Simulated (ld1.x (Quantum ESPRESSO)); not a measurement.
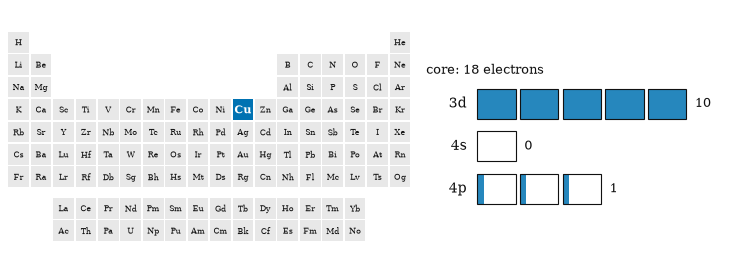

Left, the place of copper in the periodic table; right, the valence shells of the reference configuration: a box for each of the 2l + 1 orbitals, shaded by the share of the shell that is filled, with the electron count at the right.

Pseudopotential generation for Cu (part 1 of 2)

System: copper (Cu, Z = 29), core [Ar], reference valence 3d10 4s0 4p1, valence charge 11.
Method: PAW potential, PBE, scalar-relativistic, made with ld1.x (Quantum ESPRESSO) 7.5.

**The input**
```
 &input
   title='Cu', zed=29., rel=1, dft='PBE', iswitch=3,
   config='[Ar] 3d10 4s0 4p1 4f-2',
   nld=4, rlderiv=2.60, eminld=-3.0, emaxld=5.0, deld=0.02
 /
 &inputp
   pseudotype=3, lpaw=.true., tm=.true., lloc=-1, rcloc=2.30,
   nlcc=.true., new_core_ps=.true., rcore=1.14,
   which_augfun='PSQ', rmatch_augfun_nc=.true.,
   file_pseudopw='Cu.UPF', file_wfcaegen='ae.wfc', file_wfcncgen='nc.wfc', file_beta='beta', file_chi='chi', file_wfcusgen='us.wfc'
 /
7
4S  1  0   0.00   0.00  1.80  2.40  0.0
4S  1  0   0.00   2.65  1.80  2.40  0.0
4P  2  1   1.00   0.00  1.70  2.20  0.0
4P  2  1   0.00   1.25  1.70  2.20  0.0
3D  3  2  10.00   0.00  0.95  1.15  0.0
3D  3  2   0.00   0.15  0.95  1.15  0.0
4F  4  3  -2.00  -0.05  1.35  1.80  0.0
 &test
   configts(1)='3d10 4s0 4p1'
 /
```

**Input of the test run**
```
 &input
   title='Cu', zed=29., rel=1, dft='PBE', iswitch=2,
   config='[Ar] 3d10 4s0 4p1 4f-2'
 /
 &test
   file_pseudo='Cu.UPF', nconf=8,
   configts(1)='3d10 4s0 4p1',
   configts(2)='3d10 4s1 4p0',
   configts(3)='3d10 4s0 4p0',
   configts(4)='3d9 4s0 4p0',
   configts(5)='3d10 4s0.5 4p0',
   configts(6)='3d9 4s1 4p0',
   configts(7)='3d9 4s1 4p1',
   configts(8)='3d9 4s2 4p0'
 /
```

Launched with:
```bash
ld1.x < Cu.in > Cu.out
```

**Log**
```
     Program LD1 v.7.5

     !!!!!!!!!!!!!!!!!!! WARNING !!!!!!!!!!!!!!!!!!!!!!!
     Message from routine ld1_readin:
     US requires at least two energies per channel 4F
     !!!!!!!!!!!!!!!!!!!!!!!!!!!!!!!!!!!!!!!!!!!!!!!!!!!
     --------------------------- All-electron run ----------------------------

     Cu
     scalar relativistic calculation

     atomic number is 29.00
     dft =PBE   lsd =0 sic =0 latt =0  beta=0.20 tr2=1.0E-14
     Exchange-correlation= PBE
                           (   1   4   3   4   0   0   0)
     mesh =1199 r(mesh) = 100.25372 a.u. xmin = -7.00 dx = 0.01250
     1 Ry =  13.60569312 eV, c = 137.03599908

     n l     nl                  e(Ry)          e(Ha)          e(eV)
     1 0     1S 1( 2.00)      -650.7051      -325.3526     -8853.2942
     2 0     2S 1( 2.00)       -78.2353       -39.1176     -1064.4451
     2 1     2P 1( 6.00)       -67.5422       -33.7711      -918.9589
     3 0     3S 1( 2.00)        -8.5869        -4.2934      -116.8306
     3 1     3P 1( 6.00)        -5.4600        -2.7300       -74.2876
     3 2     3D 1(10.00)        -0.5257        -0.2629        -7.1526
     4 0     4S 1( 0.00)        -0.4461        -0.2231        -6.0698
     4 1     4P 1( 1.00)        -0.1260        -0.0630        -1.7148

     final scf error:  3.6E-15 reached in  34 iterations

     Etot =   -3309.397502 Ry,   -1654.698751 Ha,  -45026.646836 eV

     Ekin =    3358.624779 Ry,    1679.312389 Ha,   45696.418052 eV
     Encl =   -7964.394061 Ry,   -3982.197031 Ha, -108361.101510 eV
     Eh   =    1431.337197 Ry,     715.668598 Ha,   19474.334651 eV
     Exc  =    -134.965416 Ry,     -67.482708 Ha,   -1836.298029 eV

     normalization and overlap integrals

     s(1S/1S) =  1.000000  <r> =   0.0521  <r2> =    0.0037  r(max) =   0.0341
     s(2S/2S) =  1.000000  <r> =   0.2352  <r2> =    0.0653  r(max) =   0.1960
     s(2P/2P) =  1.000000  <r> =   0.2064  <r2> =    0.0523  r(max) =   0.1585
     s(3S/3S) =  1.000000  <r> =   0.7123  <r2> =    0.5870  r(max) =   0.6112
     s(3P/3P) =  1.000000  <r> =   0.7500  <r2> =    0.6660  r(max) =   0.6189
     s(3D/3D) =  1.000000  <r> =   1.0293  <r2> =    1.4925  r(max) =   0.6036
     s(4S/4S) =  1.000000  <r> =   2.8139  <r2> =    9.3218  r(max) =   2.2149
     s(4P/4P) =  1.000000  <r> =   4.5203  <r2> =   24.8609  r(max) =   3.3458

     ------------------------ End of All-electron run ------------------------

     --------------------- Generating PAW atomic setup --------------------

      Generating local potential from pseudized AE potential:
      Matching radius rcloc =   2.3000

      Local pseudo, rcloc= 2.300 Estimated cut-off energy=     4.59 Ry

      Computing core charge for nlcc:

       r > 1.14 : true rho core
      Core charge pseudized with two Bessel functions
      Integrated core pseudo-charge :   8.34
      Wfc-us  4S rcutus= 2.417  Estimated cut-off energy=     7.79 Ry
      Wfc-us  4S rcutus= 2.417  Estimated cut-off energy=    16.51 Ry
      Wfc-us  4P rcutus= 2.187  Estimated cut-off energy=    14.87 Ry
      Wfc-us  4P rcutus= 2.187  Estimated cut-off energy=    16.94 Ry
      Wfc-us  3D rcutus= 1.142  Estimated cut-off energy=    88.07 Ry
      Wfc-us  3D rcutus= 1.142  Estimated cut-off energy=    92.23 Ry
      Wfc-us  4F rcutus= 1.791  Estimated cut-off energy=    42.95 Ry

     Required augmentation: PSQ   radius:    2.400000

     Q pseudized with Bessel functions
     Expected ecutrho=     573.4368 due to l1=  2   l2=  3

     Estimated PAW energy = -212.675700 Ryd

     The PAW screened D coefficients
     0.65601     0.66577     0.00000     0.00000     0.00000     0.00000
     0.00000
     0.66577     0.84105     0.00000     0.00000     0.00000     0.00000
     0.00000
     0.00000     0.00000     0.06482     0.12509     0.00000     0.00000
     0.00000
     0.00000     0.00000     0.12509     0.24054     0.00000     0.00000
     0.00000
     0.00000     0.00000     0.00000     0.00000    -5.31428    -3.15172
     0.00000
     0.00000     0.00000     0.00000     0.00000    -3.15172    -1.87736
     0.00000
     0.00000     0.00000     0.00000     0.00000     0.00000     0.00000
    -0.11188

     The PAW descreened D coefficients (US)
     0.19355     0.17419     0.00000     0.00000     0.00000     0.00000
     0.00000
     0.17419    -0.48024     0.00000     0.00000     0.00000     0.00000
     0.00000
     0.00000     0.00000     0.06419     0.10868     0.00000     0.00000
     0.00000
     0.00000     0.00000     0.10868     0.17864     0.00000     0.00000
     0.00000
     0.00000     0.00000     0.00000     0.00000    -4.03287    -2.31065
     0.00000
     0.00000     0.00000     0.00000     0.00000    -2.31065    -1.32852
     0.00000
     0.00000     0.00000     0.00000     0.00000     0.00000     0.00000
    -0.11719

     ------------------- End of pseudopotential generation -------------------

     --------------------------- All-electron run ----------------------------

     Cu
     scalar relativistic calculation

     atomic number is 29.00
     dft = SLA  PW   PBX  PBC   lsd =0 sic =0 latt =0  beta=0.20 tr2=1.0E-14
     Exchange-correlation=  SLA  PW   PBX  PBC
                           (   1   4   3   4   0   0   0)
     mesh =1199 r(mesh) = 100.25372 a.u. xmin = -7.00 dx = 0.01250
     1 Ry =  13.60569312 eV, c = 137.03599908

     n l     nl                  e(Ry)          e(Ha)          e(eV)
     1 0     1S 1( 2.00)      -650.7051      -325.3526     -8853.2942
     2 0     2S 1( 2.00)       -78.2353       -39.1176     -1064.4451
     2 1     2P 1( 6.00)       -67.5422       -33.7711      -918.9589
     3 0     3S 1( 2.00)        -8.5869        -4.2934      -116.8306
     3 1     3P 1( 6.00)        -5.4600        -2.7300       -74.2876
     3 2     3D 1(10.00)        -0.5257        -0.2629        -7.1526
     4 0     4S 1( 0.00)        -0.4461        -0.2231        -6.0698
     4 1     4P 1( 1.00)        -0.1260        -0.0630        -1.7148

     final scf error:  3.6E-15 reached in  34 iterations

     Etot =   -3309.397502 Ry,   -1654.698751 Ha,  -45026.646836 eV

     Ekin =    3358.624779 Ry,    1679.312389 Ha,   45696.418052 eV
     Encl =   -7964.394061 Ry,   -3982.197031 Ha, -108361.101510 eV
     Eh   =    1431.337197 Ry,     715.668598 Ha,   19474.334651 eV
     Exc  =    -134.965416 Ry,     -67.482708 Ha,   -1836.298029 eV

     normalization and overlap integrals

     s(1S/1S) =  1.000000  <r> =   0.0521  <r2> =    0.0037  r(max) =   0.0341
     s(2S/2S) =  1.000000  <r> =   0.2352  <r2> =    0.0653  r(max) =   0.1960
     s(2P/2P) =  1.000000  <r> =   0.2064  <r2> =    0.0523  r(max) =   0.1585
     s(3S/3S) =  1.000000  <r> =   0.7123  <r2> =    0.5870  r(max) =   0.6112
     s(3P/3P) =  1.000000  <r> =   0.7500  <r2> =    0.6660  r(max) =   0.6189
     s(3D/3D) =  1.000000  <r> =   1.0293  <r2> =    1.4925  r(max) =   0.6036
     s(4S/4S) =  1.000000  <r> =   2.8139  <r2> =    9.3218  r(max) =   2.2149
     s(4P/4P) =  1.000000  <r> =   4.5203  <r2> =   24.8609  r(max) =   3.3458

     ------------------------ End of All-electron run ------------------------

     Computing logarithmic derivative in   2.58952
     Computing logarithmic derivative in   2.58952
     Computing the partial wave expansion
     R is outside the sphere for l=    0 j= 0.00
     R is outside the sphere for l=    0 j= 0.00
     R is outside the sphere for l=    1 j= 0.00
     R is outside the sphere for l=    1 j= 0.00
     R is outside the sphere for l=    2 j= 0.00
     R is outside the sphere for l=    2 j= 0.00
     R is outside the sphere for l=    3 j= 0.00

     ---------------------- Testing the pseudopotential ----------------------

     Cu
     scalar relativistic calculation

     atomic number is 29.00   valence charge is 11.00
     dft = SLA  PW   PBX  PBC   lsd =0 sic =0 latt =0  beta=0.20 tr2=1.0E-14
     mesh =1199 r(mesh) = 100.25372 xmin = -7.00 dx = 0.01250

     n l     nl             e AE (Ry)        e PS (Ry)    De AE-PS (Ry)
     3 2     3D   1(10.00)       -0.52571       -0.52572        0.00002
     1 0     4S   1( 0.00)       -0.44612       -0.44613        0.00001
     2 1     4P   1( 1.00)       -0.12603       -0.12604        0.00000

     eps = 2.5E-16  iter =  6

     Etot =   -3309.397502 Ry,   -1654.698751 Ha,  -45026.646836 eV
     Etotps =  -212.675704 Ry,    -106.337852 Ha,   -2893.600361 eV

     Ekin =     187.556466 Ry,      93.778233 Ha,    2551.835715 eV
     Encl =    -364.123893 Ry,    -182.061946 Ha,   -4954.157945 eV
     Ehrt =      98.857117 Ry,      49.428558 Ha,    1345.019593 eV
     Ecxc =    -134.965393 Ry,     -67.482697 Ha,   -1836.297724 eV
     (Ecc =     -16.274400 Ry,      -8.137200 Ha,    -221.424490 eV)

     ---------------------- End of pseudopotential test ----------------------
```

**Output of the test run (extracts)**
```
     ---------------------- Testing the pseudopotential ----------------------

     Cu
     scalar relativistic calculation

     atomic number is 29.00   valence charge is 11.00
     dft =SLA  PW   PBX  PBC   lsd =0 sic =0 latt =0  beta=0.20 tr2=1.0E-14
     mesh =1199 r(mesh) = 100.25372 xmin = -7.00 dx = 0.01250

     n l     nl             e AE (Ry)        e PS (Ry)    De AE-PS (Ry)
     3 2     3D   1(10.00)       -0.52571       -0.52572        0.00002
     1 0     4S   1( 0.00)       -0.44612       -0.44613        0.00001
     2 1     4P   1( 1.00)       -0.12603       -0.12604        0.00000

     eps = 2.5E-16  iter =  6

     Etot =   -3309.397502 Ry,   -1654.698751 Ha,  -45026.646835 eV
     Etotps =  -212.675704 Ry,    -106.337852 Ha,   -2893.600361 eV

     Ekin =     187.556466 Ry,      93.778233 Ha,    2551.835715 eV
     Encl =    -364.123893 Ry,    -182.061946 Ha,   -4954.157945 eV
     Ehrt =      98.857117 Ry,      49.428558 Ha,    1345.019593 eV
     Ecxc =    -134.965393 Ry,     -67.482697 Ha,   -1836.297724 eV
     (Ecc =     -16.274400 Ry,      -8.137200 Ha,    -221.424490 eV)

     ---------------------- End of pseudopotential test ----------------------

     ---------------------- Testing the pseudopotential ----------------------

     Cu
     scalar relativistic calculation

     atomic number is 29.00   valence charge is 11.00
     dft =SLA  PW   PBX  PBC   lsd =0 sic =0 latt =0  beta=0.20 tr2=1.0E-14
     mesh =1199 r(mesh) = 100.25372 xmin = -7.00 dx = 0.01250

     n l     nl             e AE (Ry)        e PS (Ry)    De AE-PS (Ry)
     3 2     3D   1(10.00)       -0.37027       -0.37093        0.00066
     1 0     4S   1( 1.00)       -0.33878       -0.33844       -0.00034
     2 1     4P   1( 0.00)       -0.05121       -0.05115       -0.00006

     eps = 9.4E-15  iter =  9

     Etot =   -3309.701531 Ry,   -1654.850765 Ha,  -45030.783357 eV
     Etotps =  -212.979648 Ry,    -106.489824 Ha,   -2897.735738 eV
     dEtot_ae =      -0.304029 Ry
     dEtot_ps =      -0.303945 Ry,   Delta E=      -0.000084 Ry

     Ekin =     187.526948 Ry,      93.763474 Ha,    2551.434111 eV
     Encl =    -365.985461 Ry,    -182.992731 Ha,   -4979.485876 eV
     Ehrt =     100.540748 Ry,      50.270374 Ha,    1367.926558 eV
     Ecxc =    -135.061883 Ry,     -67.530941 Ha,   -1837.610531 eV
     (Ecc =     -16.274400 Ry,      -8.137200 Ha,    -221.424490 eV)

     ---------------------- End of pseudopotential test ----------------------

     ---------------------- Testing the pseudopotential ----------------------

     Cu
     scalar relativistic calculation

     atomic number is 29.00   valence charge is 11.00
     dft =SLA  PW   PBX  PBC   lsd =0 sic =0 latt =0  beta=0.20 tr2=1.0E-14
     mesh =1199 r(mesh) = 100.25372 xmin = -7.00 dx = 0.01250

     n l     nl             e AE (Ry)        e PS (Ry)    De AE-PS (Ry)
     3 2     3D   1(10.00)       -1.00387       -1.00318       -0.00069
     1 0     4S   1( 0.00)       -0.87409       -0.87447        0.00038
     2 1     4P   1( 0.00)       -0.48142       -0.48167        0.00025

     eps = 4.5E-15  iter =  8

     Etot =   -3309.102669 Ry,   -1654.551334 Ha,  -45022.635421 eV
     Etotps =  -212.380763 Ry,    -106.190381 Ha,   -2889.587480 eV
     dEtot_ae =       0.294834 Ry
     dEtot_ps =       0.294941 Ry,   Delta E=      -0.000108 Ry

     Ekin =     187.506942 Ry,      93.753471 Ha,    2551.161912 eV
     Encl =    -358.965526 Ry,    -179.482763 Ha,   -4883.974791 eV
     Ehrt =      93.849822 Ry,      46.924911 Ha,    1276.891881 eV
     Ecxc =    -134.772001 Ry,     -67.386000 Ha,   -1833.666482 eV
     (Ecc =     -16.274400 Ry,      -8.137200 Ha,    -221.424490 eV)

     ---------------------- End of pseudopotential test ----------------------

     ---------------------- Testing the pseudopotential ----------------------

     Cu
     scalar relativistic calculation

     atomic number is 29.00   valence charge is 11.00
     dft =SLA  PW   PBX  PBC   lsd =0 sic =0 latt =0  beta=0.20 tr2=1.0E-14
     mesh =1199 r(mesh) = 100.25372 xmin = -7.00 dx = 0.01250

     n l     nl             e AE (Ry)        e PS (Ry)    De AE-PS (Ry)
     3 2     3D   1( 9.00)       -2.17762       -2.19228        0.01465  !
     1 0     4S   1( 0.00)       -1.64243       -1.64283        0.00040
     2 1     4P   1( 0.00)       -1.12816       -1.12818        0.00002

     eps = 9.4E-15  iter =  7

     Etot =   -3307.534761 Ry,   -1653.767381 Ha,  -45001.302955 eV
     Etotps =  -210.807916 Ry,    -105.403958 Ha,   -2868.187816 eV
     dEtot_ae =       1.862741 Ry
     dEtot_ps =       1.867788 Ry,   Delta E=      -0.005047 Ry

     Ekin =     184.199262 Ry,      92.099631 Ha,    2506.158625 eV
     Encl =    -343.675968 Ry,    -171.837984 Ha,   -4675.949756 eV
     Ehrt =      82.354294 Ry,      41.177147 Ha,    1120.487252 eV
     Ecxc =    -133.685504 Ry,     -66.842752 Ha,   -1818.883938 eV
     (Ecc =     -16.274400 Ry,      -8.137200 Ha,    -221.424490 eV)

     ---------------------- End of pseudopotential test ----------------------
```

(Continued in part 2.) Outcome of the run: generated.

Timing: the run behind this took 1.6 s (wall time) on one thread (processor not recorded).
